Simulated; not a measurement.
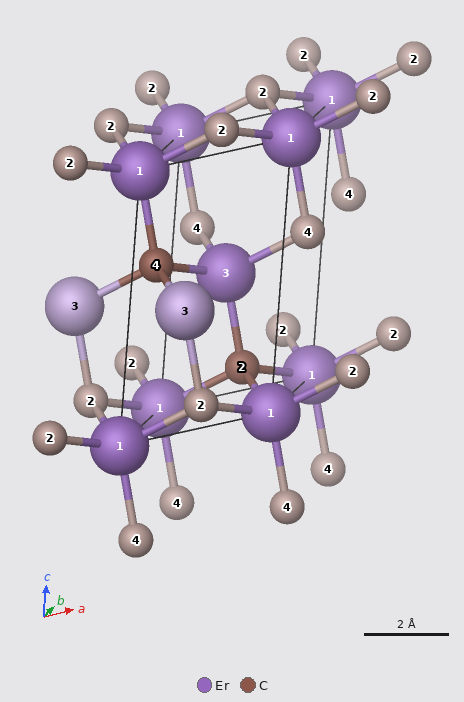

Figure 1. The structure (ball-and-stick view of the reduced cell, seen slightly off an axis; neighbours outside the cell are drawn fainter; atoms are numbered from 1 in the order of the input). An atom can appear more than once, as a periodic image. Near neighbours in the periodic cell (some may lie outside the picture): Er has 4 C at 2.33 Å; C has 4 Er at 2.33 Å.

Single-point calculation of ErC

The run: single-point calculation of ErC (R3m, 4 atoms in the cell). Method and program: DFT, PBE, plane waves, PAW, Ueff = 6 eV on Er f.

The structure was built on a prototype by a generator; it need not be a known phase. The run did not end well. Figures and captions count atoms from 1; the log counts them from 0 in places.

Input file
```yaml
crystal:
  lattice:
    - [-1.245240959282e-11, 2.683457488188, 2.683457488212]
    - [2.683457488188, -1.245240959282e-11, 2.683457488212]
    - [5.380579744567, 5.380579744567, -0.01366476811673]
  atoms:
    - { symbol: Er, position: [2.661466666664e-05, 2.661466666664e-05, -3.9922e-05], spin: 3.0 }
    - { symbol: C, position: [0.2499756073333, 0.2499756073333, 0.125036589] }
    - { symbol: Er, position: [2.140226666666e-05, 2.140226666666e-05, 0.4999678966], spin: -3.0 }
    - { symbol: C, position: [0.2499763757333, 0.2499763757333, 0.6250354364] }
basis:
  ecutwfc: 420
  ecutrho_ratio: 4
kpoints:
  mp_grid: { grid: [15, 15, 8] }
hamiltonian:
  xc: pbe
  hubbard: { sites: [{ species: Er, l: f, u_eff: 6.0 }] }
scf:
  occupations: { method: gaussian, width: 0.05 }
  convergence: { dr2_threshold: 1.0e-06 }
output:
  forces: true
  stress: true
magnetization:
  spin_polarized: true
```

Launched with:
```bash
dft run input.yaml --threads 2 --pin off --max-ram 2662MiB --backend cpu --events-out ev --progress --plain --runs-dir out
```

Output
```
Warning: crystal.symmetry: narrowed to the stabiliser of the k-point mesh — unitary ops 6 → 2; excluded 4 operations that carry a point of the 15×15×8 mesh (shift [0, 0, 0]) off the mesh (the run samples exactly the mesh kpoints.mp_grid names, as under crystal.symmetry.detect: false, and its converged state has the mesh's symmetry, not the crystal's; ε∞, the Born charges and the force constants of a linear response (`dielectric:` by the response, `phonons.method: dfpt`) are averaged over those of the crystal's operations that the state keeps within a tolerance, where `mesh_tensors`, `unaveraged_element` or `gamma_mean_max_change_ev_ang2` stands beside them; a row that `dielectric.field_direction` solves alone is averaged likewise, with nothing beside; a Γ-centred mesh of equal divisions is mapped onto itself by every operation and keeps the whole group, as does a half-shifted one under kpoints.further_shifts: images)
Warning: scf.convergence.dr2_threshold = 1e-6 eV is looser than this run's default, which is 1e-7 eV or tighter. The error in the forces grows as the threshold's square root, so leave the key out unless less accurate forces are enough
Warning: output.stress: scf.convergence.dr2_threshold = 1e-6 eV is looser than the 4e-10 eV advised for a printed stress (1e-10 eV for each atom of the cell: 4). What an SCF threshold leaves in a stress goes as its square root, and in the free energy as the threshold itself, and one threshold admits the most on a small cell: of the crystals measured, under no hybrid functional and no lock of the moments, on runs that ended without the residual-converged pass, on stresses that held no estimate of that error, the worst erred by over 100 MPa in a component at 1e-7 eV an atom and by under 5 at 1e-10. Set scf.convergence.dr2_threshold to 4e-10 eV or tighter. The threshold is an SCF's pass mark: one that does not reach it within its budget of iterations ends unconverged, or closes short of it on a stop that the run arms, and scf.convergence.dr2_threshold's page says what that costs each kind of run
Er: projections on atomic orbitals take those of the free atom [Kr 4d10] 4f12 5s2 5p6 5d0 6s2, of charge +0.00 (hamiltonian.pseudopotentials.projection_atoms); the dataset's partial waves leave at most 1.3e-4 of an orbital's norm unspanned inside its sphere
C: projections on atomic orbitals take those of the free atom [He] 2s2 2p2, of charge +0.00 (hamiltonian.pseudopotentials.projection_atoms); the dataset's partial waves leave at most 3.7e-9 of an orbital's norm unspanned inside its sphere
Engine: dft, aarch64-unknown-linux-gnu
Pseudopotentials: kind: paw
Pseudopotential: Er, paw, valence charge 22, recommended cutoff 420 eV (normal), Er.paw
Pseudopotential: C, paw, valence charge 4, recommended cutoff 420 eV (normal), C.paw
Functional definition: PBE
  parameter kappa = 0.804
  parameter beta = 0.06672455060314922
  exchange = pbe_x(kappa = kappa, mu = beta*pi^2/3)
  correlation = pbe_c(beta = beta)
Crystal: 4 atoms, lattice volume = 77.589 Å³
Basis set: ecut = 420 eV, 1509 PW (Γ), exchange–correlation on 54×54×108 points (8 copies of the dense FFT grid, shifted against one another)
Bands: 37, of which v1, the nominal top of the filled ones, is band 26 counted from 1 (25 counted from 0)
Symmetry: 2 space group operations
k-points: 488 of 1800 (time reversal used)
Non-local potential: Er, projectors of the file, l = 0: 3, l = 1: 2, l = 2: 2, l = 3: 3
Non-local potential: C, projectors of the file, l = 0: 2, l = 1: 2, l = 2: 1
PAW form: soft (Blöchl's): semilocal exchange-correlation on the pseudo side does not see the compensation charge
PAW one-centre angular grid: Er, 590 points (default); XC on 64 Gauss nodes
PAW one-centre angular grid: C, 110 points (default); XC on 64 Gauss nodes
Initial density: superposition of atomic densities (chi_scale 0.1, normalization cell, long waves kept (reshape's long-wave potential 0.00 eV rms))
Initial wavefunctions: pseudopotential atomic-orbital guess
Functional: x = pbe(κ = 0.804, μ = 0.2195149727645171), c = pbe(β = 0.06672455060314922)
SCF iter   1: F=—  HF=-24673.029116 eV  |F-HF|=—  |Δ(HF+E_count)|=         —  Δρ=6.76e-2 (↑6.76e-2 ↓6.76e-2)  dr2=1.01e1  dr2_m=1.16e0  M=0.000 μB ∫|m|=6.085 μB  β_m=0.30  ethr=3.10e-3  ⟨swp⟩=5.1  Hψ=137130  notcnv=0  defer=146
preconditioner: auto → Kerker (q_TF=auto, 2.552 Å⁻¹)  [metal: Δε(μ)=0.002 eV  Ē_g=11.305 eV  σ=0.050 eV  W_gap=0.02  n_scr=28 (ndim 8)  ℏωp=29.2 eV  f_vac=0.000  D(μ)=11.99/eV (n_scr^D=202)]
spin=Collinear: Kerker preconditioning applied to the charge; magnetization (m = ρ↑ − ρ↓) channel mixes plain (no charge-response kernel on spin).
SCF iter   2: F=—  HF=-24672.475056 eV  |F-HF|=—  |Δ(HF+E_count)|=   5.54e-1  Δρ=4.31e-2 (↑4.31e-2 ↓4.31e-2)  dr2=3.51e0  dr2_m=6.44e-1  M=-0.000 μB ∫|m|=6.124 μB  β_m=0.51  ethr=3.10e-3  ⟨swp⟩=2.3  Hψ=72784  notcnv=0
SCF iter   3: F=—  HF=-24672.934709 eV  |F-HF|=—  |Δ(HF+E_count)|=   4.60e-1  Δρ=1.82e-2 (↑1.82e-2 ↓1.82e-2)  dr2=6.01e-1  dr2_m=5.56e-2  M=0.000 μB ∫|m|=6.226 μB  β_m=0.50  ethr=3.10e-3  ⟨swp⟩=2.2  Hψ=67997  notcnv=0
Error: SIGTERM received: cancelled by the caller after 3 completed SCF iterations
```

What the run reported

```json
{"quantity": "outcome", "value": "stopped at the time limit"}
{"quantity": "space group (tolerance 0.01 Å)", "value": "R3m (160)"}
{"quantity": "hardware", "value": "2 threads of Arm Neoverse V2, 24 GiB of memory available, shared host"}
{"quantity": "wall time", "value": "92 s (CPU time 3 min)"}
{"quantity": "peak memory", "value": "2.1 GiB"}
```

What went wrong

Settings chosen away from the usual ones: kpoints.mp_grid.grid = [15, 15, 8], scf.convergence.dr2_threshold = 1e-06. The run was cut off by its time limit, so the output is incomplete. The program warns: the SCF threshold is loose for the printed forces; the SCF threshold is looser than advised for the printed stress; the k-point mesh lowers the symmetry that the run can use; cancelled by the caller after 3 completed SCF iterations.
